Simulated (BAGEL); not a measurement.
# C3H6B− (SMILES [BH3-]C1C=C1) at PBE0/6-31G(d) (density fitting with qzvpp-jkfit, spherical functions)

What is the energy change on altering one bond length of C3H6B− at PBE0/6-31G* (density fitting with qzvpp-jkfit, spherical functions)? 

The calculation is run with BAGEL 1.2.2.

## (1) The molecule

C3H6B− has 10 atoms, charge -1, and is taken as a singlet. As SMILES, `[BH3-]C1C=C1`. The shape is that of a GFN2-xTB optimisation.

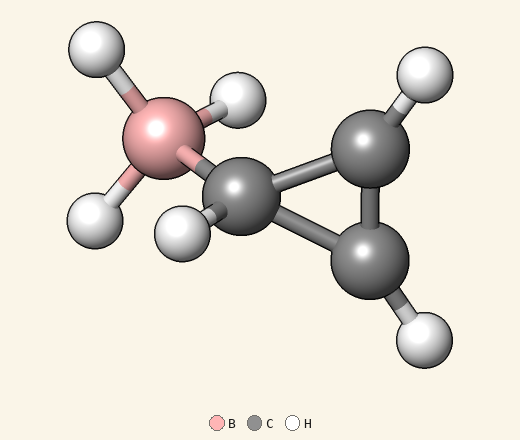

Viewed from a chosen angle; boron pink, carbon grey, hydrogen white.

## (2) A single-point energy at PBE0/6-31G(d) (density fitting with qzvpp-jkfit, spherical functions)

The input, input.json:

```json
{ "bagel" : [

{
  "title" : "molecule",
  "basis" : "6-31gs.json",
  "df_basis" : "qzvpp-jkfit",
  "angstrom" : "true",
  "geometry" : [
    { "atom" : "B", "xyz" : [      -1.076770,       0.672890,      -0.527540 ] },
    { "atom" : "C", "xyz" : [      -0.112890,      -0.514120,       0.032550 ] },
    { "atom" : "C", "xyz" : [       0.926250,      -0.321210,       1.118730 ] },
    { "atom" : "C", "xyz" : [       1.398970,      -0.506280,      -0.076040 ] },
    { "atom" : "H", "xyz" : [      -1.387440,       0.438180,      -1.693660 ] },
    { "atom" : "H", "xyz" : [      -2.103130,       0.725060,       0.147380 ] },
    { "atom" : "H", "xyz" : [      -0.499300,       1.755200,      -0.470930 ] },
    { "atom" : "H", "xyz" : [      -0.546270,      -1.534550,       0.017800 ] },
    { "atom" : "H", "xyz" : [       1.135880,      -0.145260,       2.153590 ] },
    { "atom" : "H", "xyz" : [       2.264690,      -0.569920,      -0.701880 ] }
  ]
},

{
  "title" : "ks",
  "xc_func" : "pbe0",
  "charge" : -1
},

{
  "title" : "print",
  "file" : "orbitals.molden",
  "orbitals" : "true"
}

]}
```

The basis set 6-31G* is read from a file made from the Basis Set Exchange's data (not shown).

Command:

```sh
$ BAGEL_NUM_THREADS=1 BAGEL input.json > input.out
```

Log:

```text
* using 1 threads per process

  ===============================================================
  ===============================================================

  *** Geometry ***

  { "atom" : "B", "xyz" : [     -2.034800,      1.271578,     -0.996906 ] },
  { "atom" : "C", "xyz" : [     -0.213331,     -0.971546,      0.061511 ] },
  { "atom" : "C", "xyz" : [      1.750359,     -0.606999,      2.114093 ] },
  { "atom" : "C", "xyz" : [      2.643670,     -0.956731,     -0.143695 ] },
  { "atom" : "H", "xyz" : [     -2.621882,      0.828040,     -3.200554 ] },
  { "atom" : "H", "xyz" : [     -3.974340,      1.370165,      0.278508 ] },
  { "atom" : "H", "xyz" : [     -0.943540,      3.316847,     -0.889929 ] },
  { "atom" : "H", "xyz" : [     -1.032301,     -2.899879,      0.033637 ] },
  { "atom" : "H", "xyz" : [      2.146502,     -0.274502,      4.069695 ] },
  { "atom" : "H", "xyz" : [      4.279644,     -1.076993,     -1.326361 ] },

  Number of auxiliary basis functions:      408

  Since a DF basis is specified, we compute 2- and 3-index integrals:
    o Being stored without compression. Storage requirement is 0.015 GB

  Number of basis functions:       68
  Number of electrons      :       29

    * METHOD: MOLECULE                             0.13

  *** Kohn-Sham DFT ***

    * Removing 19092 points whose weight is below 1.00e-10
    * Grid points: 129968

  === Nuclear Repulsion ===
    99.5209822449

       - DIIS with orbital gradients will be used.

  === KS iteration (pbe0 / 6-31gs.json) ===
      0       -104.81127853          0.17550200           0.25
      1        -84.23090745          0.14786096           0.23
      2        -78.76958184          0.21359216           0.23
      3       -127.24855136          0.12754275           0.23
      4       -130.88953873          0.10681177           0.23
      5       -139.35994263          0.08531191           0.24
      6       -142.16082066          0.03136081           0.23
      7       -142.44327779          0.00915970           0.23
      8       -142.46884684          0.00543597           0.24
      9       -142.47622749          0.00311421           0.22
     10       -142.47837952          0.00162095           0.22
     11       -142.47923835          0.00028490           0.23
     12       -142.47926360          0.00002808           0.22
     13       -142.47926385          0.00000462           0.22
     14       -142.47926386          0.00000138           0.22
     15       -142.47926386          0.00000084           0.22
     16       -142.47926386          0.00000031           0.22
     17       -142.47926386          0.00000016           0.22
     18       -142.47926386          0.00000006           0.23
     19       -142.47926386          0.00000002           0.22
     20       -142.47926386          0.00000000           0.22
    * SCF iteration converged.

    * Permanent dipole moment:
           (   -2.057279,     1.264358,    -1.005003) a.u.

    * METHOD: KS                                   5.35

    * METHOD: PRINT                                0.01

  ===============================================================
```

Wall time 5.7 s (1 thread of Arm Neoverse V2, shared host); peak memory 0.4 GiB.

## (3) The distorted shape at the same level

The input, calc.json:

```json
{ "bagel": [

{
  "title": "molecule",
  "basis": "6-31gs.json",
  "df_basis": "qzvpp-jkfit",
  "angstrom": true,
  "geometry": [
    { "atom": "B", "xyz": [      -0.828242,       0.860652,       0.405326 ] },
    { "atom": "C", "xyz": [       0.135638,      -0.326358,       0.965416 ] },
    { "atom": "C", "xyz": [       1.174778,      -0.133448,       2.051596 ] },
    { "atom": "C", "xyz": [       1.647498,      -0.318518,       0.856826 ] },
    { "atom": "H", "xyz": [      -1.387440,       0.438180,      -1.693660 ] },
    { "atom": "H", "xyz": [      -1.854602,       0.912822,       1.080246 ] },
    { "atom": "H", "xyz": [      -0.250772,       1.942962,       0.461936 ] },
    { "atom": "H", "xyz": [      -0.297742,      -1.346788,       0.950666 ] },
    { "atom": "H", "xyz": [       1.384408,       0.042502,       3.086456 ] },
    { "atom": "H", "xyz": [       2.513218,      -0.382158,       0.230986 ] }
  ]
},

{ "title": "ks", "xc_func": "pbe0", "charge": -1 },

{ "title": "print", "file": "orbitals.molden", "orbitals": true }

]}
```

The basis set 6-31G* is read from a file made from the Basis Set Exchange's data (not shown).

Command:

```sh
$ BAGEL_NUM_THREADS=1 BAGEL calc.json > calc.out
```

Log:

```text
* using 1 threads per process

  ===============================================================
  ===============================================================

  *** Geometry ***

  { "atom" : "B", "xyz" : [     -1.565151,      1.626397,      0.765955 ] },
  { "atom" : "C", "xyz" : [      0.256319,     -0.616727,      1.824372 ] },
  { "atom" : "C", "xyz" : [      2.220009,     -0.252180,      3.876955 ] },
  { "atom" : "C", "xyz" : [      3.113320,     -0.601912,      1.619166 ] },
  { "atom" : "H", "xyz" : [     -2.621882,      0.828040,     -3.200554 ] },
  { "atom" : "H", "xyz" : [     -3.504690,      1.724984,      2.041369 ] },
  { "atom" : "H", "xyz" : [     -0.473890,      3.671666,      0.872933 ] },
  { "atom" : "H", "xyz" : [     -0.562651,     -2.545060,      1.796498 ] },
  { "atom" : "H", "xyz" : [      2.616152,      0.080317,      5.832557 ] },
  { "atom" : "H", "xyz" : [      4.749294,     -0.722174,      0.436500 ] },

  Number of auxiliary basis functions:      408

  Since a DF basis is specified, we compute 2- and 3-index integrals:
    o Being stored without compression. Storage requirement is 0.015 GB

  Number of basis functions:       68
  Number of electrons      :       29

    * METHOD: MOLECULE                             0.13

  *** Kohn-Sham DFT ***

    * Removing 18238 points whose weight is below 1.00e-10
    * Grid points: 130822

  === Nuclear Repulsion ===
    97.6701761830

       - DIIS with orbital gradients will be used.

  === KS iteration (pbe0 / 6-31gs.json) ===
      0       -105.18004044          0.17488128           0.25
      1        -85.89299621          0.14484765           0.24
      2        -79.76395004          0.21260087           0.24
      3       -127.33136556          0.12890946           0.24
      4       -131.09430389          0.10673383           0.24
      5       -137.61501377          0.07795069           0.24
      6       -142.12338477          0.02636086           0.24
      7       -142.26693119          0.01389862           0.24
      8       -142.37093168          0.00704495           0.24
      9       -142.39688378          0.00231300           0.23
     10       -142.39804115          0.00154976           0.24
     11       -142.39870936          0.00044879           0.24
     12       -142.39877255          0.00005507           0.24
     13       -142.39877361          0.00001833           0.23
     14       -142.39877372          0.00000640           0.24
     15       -142.39877373          0.00000264           0.24
     16       -142.39877374          0.00000068           0.24
     17       -142.39877374          0.00000038           0.24
     18       -142.39877374          0.00000015           0.24
     19       -142.39877374          0.00000010           0.24
     20       -142.39877374          0.00000002           0.24
     21       -142.39877374          0.00000001           0.24
     22       -142.39877374          0.00000000           0.24
    * SCF iteration converged.

    * Permanent dipole moment:
           (   -2.572851,     1.112567,    -2.325284) a.u.

    * METHOD: KS                                   6.05

    * METHOD: PRINT                                0.01

  ===============================================================
```

Run time: 6.6 s. Hardware: 1 thread of Arm Neoverse V2, shared host; peak memory 0.4 GiB.

## (4) Summary of results

Level: PBE0/6-31G* (density fitting with qzvpp-jkfit, spherical functions).

| quantity | value |
| --- | --- |
| first shape: total energy | -142.47926 Eh |
| first shape: HOMO energy | -0.66 eV |
| first shape: LUMO energy | 5.56 eV |
| first shape: HOMO–LUMO gap (to an unbound level, set by the basis) | 6.21 eV |
| distorted shape: total energy | -142.39877 Eh |
| distorted shape: HOMO energy | 0.21 eV |
| distorted shape: LUMO energy | 4.91 eV |
| distorted shape: HOMO–LUMO gap (to an unbound level, set by the basis) | 4.70 eV |
| energy change with the B1–H5 bond stretched from 1.229 to 2.213 Å | 2.190 eV |

With the B1–H5 bond stretched from 1.229 to 2.213 Å the energy rises by 2.19 eV (51 kcal/mol). The first shape isn't relaxed at this level, so the change isn't measured from a minimum. The HOMO (distorted shape) lies at positive energy, 0.21 eV; only total energies tell whether the electron is bound.
